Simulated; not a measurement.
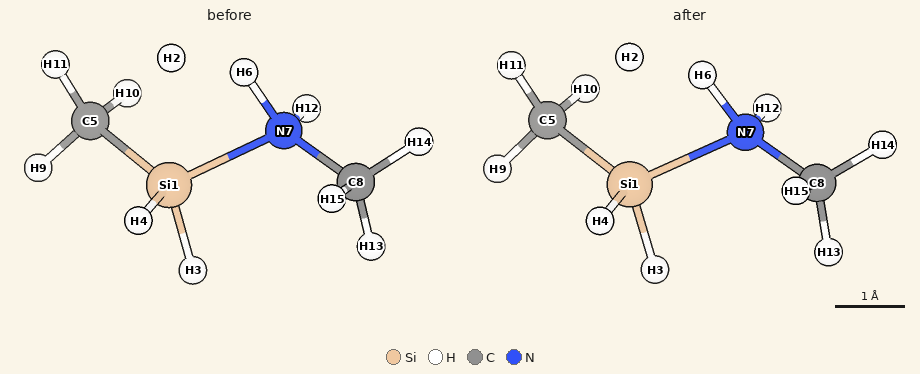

The structure of C2H11NSi before (left) and after (right) a constrained relaxation, at one scale.

A ball-and-stick model, seen at a tilt.

The reaction that was planned forms Si1–N7, H2–H6 and breaks Si1–H2, H6–N7 (atoms numbered from 1 in input order).

The calculation used an electronic-structure code, RKS PBE0-D4/def2-SVP.

Input file:
```yaml
crystal:
  periodic: [false, false, false]
  atoms:
    - {symbol: Si, position_ang: [-0.595900, -0.543000, 0.372600]}
    - {symbol: H, position_ang: [0.767700, 0.574500, 1.735600]}
    - {symbol: H, position_ang: [-1.207500, -1.286800, -0.765900]}
    - {symbol: H, position_ang: [-0.122900, -1.606100, 1.233200]}
    - {symbol: C, position_ang: [-1.951800, 0.661800, 0.891500]}
    - {symbol: H, position_ang: [1.050600, 0.736300, 0.584900]}
    - {symbol: N, position_ang: [0.739100, 0.342600, -0.541500]}
    - {symbol: C, position_ang: [1.717400, -0.491400, -1.210100]}
    - {symbol: H, position_ang: [-2.889800, 0.126100, 0.986000]}
    - {symbol: H, position_ang: [-2.096000, 1.451700, 0.159700]}
    - {symbol: H, position_ang: [-1.737300, 1.125600, 1.845500]}
    - {symbol: H, position_ang: [0.402600, 1.056900, -1.178900]}
    - {symbol: H, position_ang: [1.264800, -1.078600, -2.011700]}
    - {symbol: H, position_ang: [2.528300, 0.108100, -1.626300]}
    - {symbol: H, position_ang: [2.130800, -1.177500, -0.474500]}
basis:
  gaussian: {orbitals: def2-SVP}
hamiltonian: {xc: pbe0, dispersion: d4}
relax: {f_tol: 0.04, max_steps: 150, escape_saddle: false, constraints: [{distance: [0, 6]}, {distance: [1, 5]}, {distance: [0, 1]}, {distance: [5, 6]}]}
```

Run as
```bash
dft run in.yaml --threads 8 --pin off --events-out ev --progress --plain --max-ram 19148MiB
```

Question: What changed between the two?

Answer: After 5 geometry steps the energy has fallen by 1.99 kcal/mol. Largest force component left free by the constraints: 1.1 eV/Å at the start, 0.031 eV/Å at the end. H13 moves most after the best rigid fit: 0.16 Å. By element the largest moves are H 0.16 Å, Si 0.06 Å, C 0.05 Å, N 0.04 Å. Among the contacts that change: Si1–H4 1.447 → 1.484 Å, Si1–H3 1.491 → 1.517 Å, Si1–C5 1.887 → 1.870 Å, C5–H10 1.086 → 1.103 Å. Bond angles that change, for instance: C5–Si1–N7 110.5° → 114.0°, C8–N7–H12 109.8° → 112.6°, H4–Si1–N7 114.3° → 111.5°.

Time and hardware: the PBE0-D4/def2-SVP run behind this (15 atoms in its input) took 21 s on 8 threads of Intel Xeon at 2.5 GHz. The host was shared, and the program was a development build.
